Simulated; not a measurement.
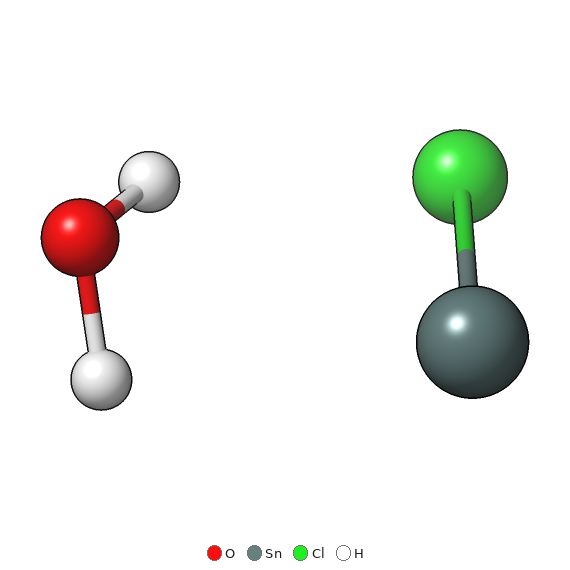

Rendered structure (ball-and-stick style). Every bond is drawn as one stick, whatever its order.

Charge −1, singlet. Computed geometry: PBE0-D4/def2-TZVPD optimisation. No frequency run is at hand to confirm it as a minimum.

What does the picture show?

It has 5 atoms: 1 chlorine, 2 hydrogen, 1 oxygen and 1 tin (ClH2OSn(-)). Judged by distances it falls into 2 fragments: H2O, SnCl. This geometry has C1 symmetry. Coordination: 1 O bent.

Cost: the PBE0-D4/def2-TZVPD run behind this (5 atoms in its input) took 36 s on 2 threads of Arm Neoverse V2. The host was shared, and the program was a development build.
